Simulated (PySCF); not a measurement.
**H7NO6Si2: density, localisation and related maps**

The calculation's input:

```
{"job": {"kind": "nmr", "xc": "PBE0", "basis": "pcSseg-1"}, "charge": 0, "multiplicity": 1}
Si     1.183318     0.871020     0.720162
O      0.792682     2.238791     1.558497
O      1.644328     1.082005    -0.841081
O      2.466651     0.231961     1.548738
N     -0.254343    -0.098952     0.732958
Si    -1.134559    -0.813879    -0.544903
O     -2.761308    -0.698962    -0.269740
O     -0.609528    -0.016767    -1.913775
O     -0.883482    -2.416736    -0.846982
H      1.548378     2.693058     1.942814
H      0.932199     0.886735    -1.475090
H      3.015724    -0.368882     1.037498
H     -0.664560    -0.222718     1.655483
H     -3.082686     0.161060     0.015824
H     -0.658270    -0.546727    -2.716395
H     -1.568903    -3.014957    -0.537597
```

Launched as:

```sh
OMP_NUM_THREADS=1 python probes_run.py task.json out
```

Geometry: PBE0-D3(BJ)/def2-SVP.

The calculation used PBE0/pcSseg-1, SCF density, gas phase, non-relativistic in PySCF 2.14.0.

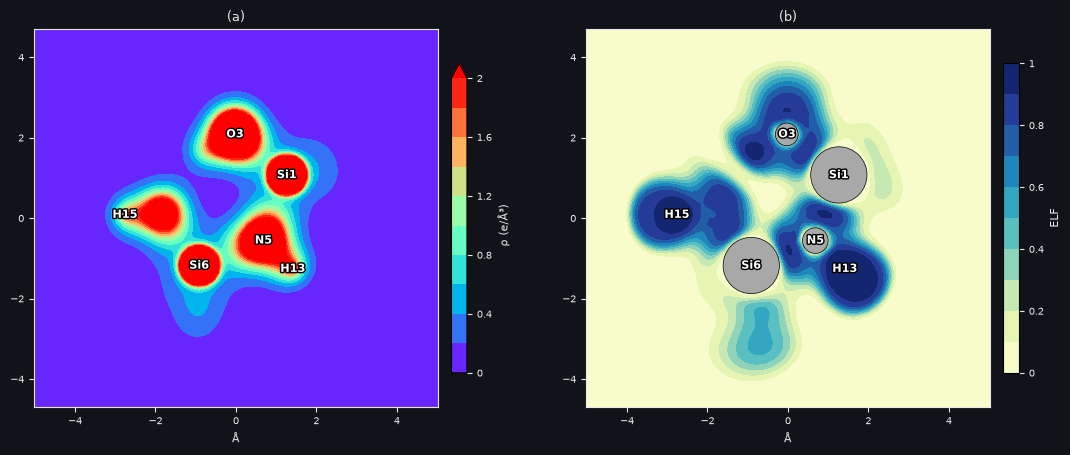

Figure 1. (a) total electron density; (b) ELF on the plane of atoms Si1, N5 and Si6. Grey discs cover the atomic cores in the ELF map.

> Interpret the plot.

The section cuts through Si, O, N and H sites. Si–O (1.64 Å): ρ at the midpoint is about 1.2 e/Å³; the ELF peaks at about 0.85 between the atoms (a polar covalent bond). Si–N (1.71 Å): ρ at the midpoint is about 1.1 e/Å³; the ELF peaks at about 0.90 between the atoms, as expected for a polar covalent bond. N–H (1.02 Å): ρ is about 2.7 e/Å³ halfway; the ELF climbs to about 1 towards the hydrogen, as it does in any bond to H (an ordinary covalent bond to hydrogen). The ELF also peaks beside O8 and O3, away from the bonds: lone-pair regions.

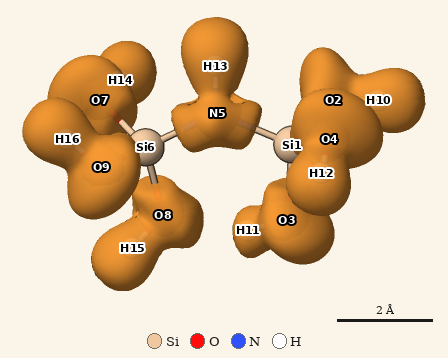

Figure 2. Isosurface of the ELF at 0.75 (orange), seen at a tilt. Core shells and regions of very low density are left out.

> Describe the localisation domains.

The surface consists of one joined region spread over several atoms (H, N), in which their bonds and any lone pairs are merged and six joined regions spread over several atoms (H, O), in which their bonds and any lone pairs are merged.

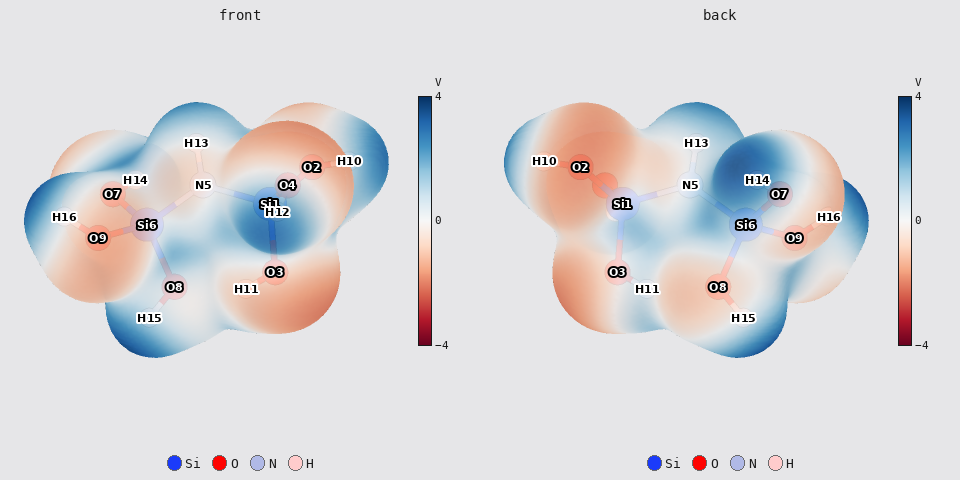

Figure 3. The electrostatic potential painted on the density surface at 0.004 e/bohr³, seen from the front and from behind; the colour scale runs from red (negative) to blue (positive).

> Which sites attract a positive test charge, and which a negative one?

A positive charge is drawn to the negative regions and a negative charge to the positive ones. The most negative region (about −1.9 V) lies over O3, the most positive (about +3.4 V) over H14, H15 and H16. O3 is a likely acceptor of a hydrogen bond.

> How polar is the molecule by this calculation?

Its dipole moment is 2.23 D.

Cost: the PBE0/pcSseg-1 NMR shielding run behind this (16 atoms in its input) took 61 s on one thread of Intel Xeon at 2.7 GHz, with a peak memory of 1.2 GiB. The host was shared with other jobs, which can slow a run.
